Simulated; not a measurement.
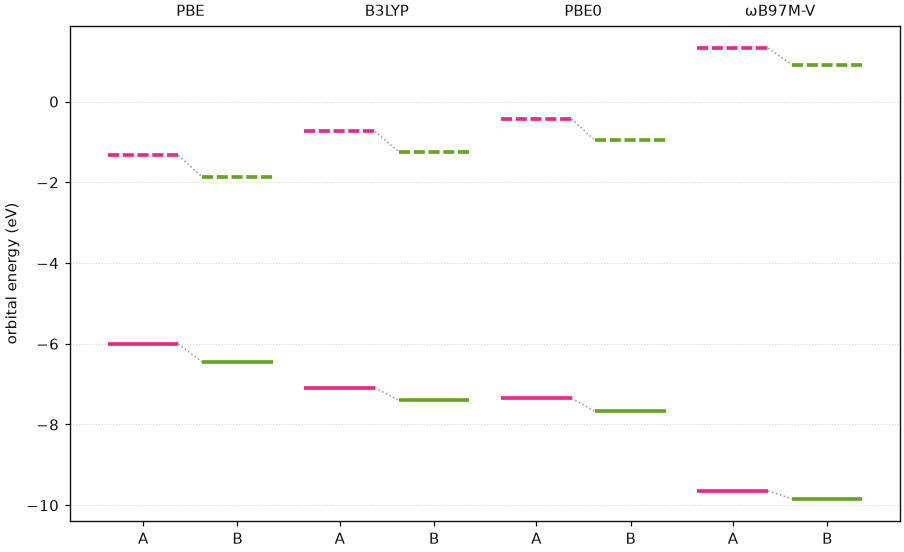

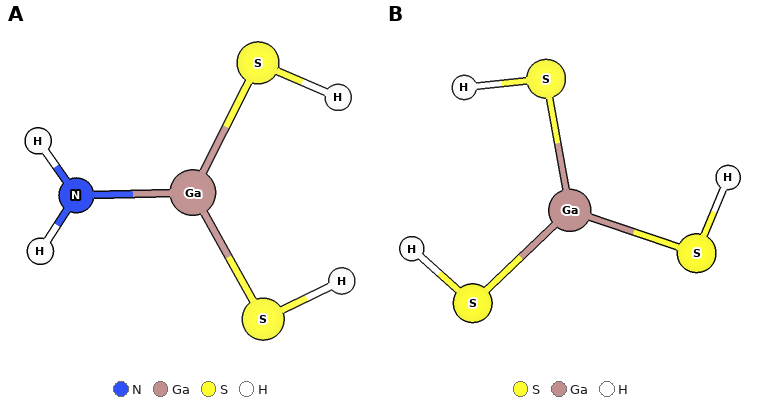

One change: A, GaNH₄S₂ (SMILES [NH2][Ga]([SH])[SH]), becomes B, GaH₃S₃ (SMILES [SH][Ga]([SH])[SH]). NH₂ on Ga is replaced by SH. HOMO (solid) and LUMO (dashed) computed in def2-TZVPP at PBE0-D4/def2-TZVP geometries, both minima by their frequencies, gas phase. Empty levels above zero depend strongly on the basis.

**What does the change do to HOMO and LUMO?**

PBE: the HOMO falls by 0.45 eV, the LUMO falls by 0.53 eV, and the separation goes from 4.67 to 4.59 eV. B3LYP: the HOMO falls by 0.31 eV, the LUMO falls by 0.51 eV, and the separation goes from 6.35 to 6.16 eV. PBE0: the HOMO falls by 0.32 eV, the LUMO falls by 0.53 eV, and the separation goes from 6.92 to 6.71 eV. ωB97M-V: the HOMO falls by 0.19 eV, the LUMO falls by 0.41 eV, and the separation goes from 10.97 to 10.76 eV.

**Do the functionals agree on the effect?**

They agree on the direction for both levels; the HOMO shift lies between −0.45 and −0.19 eV and the LUMO shift between −0.53 and −0.41 eV, while the separations themselves differ by up to 6.3 eV between functionals.
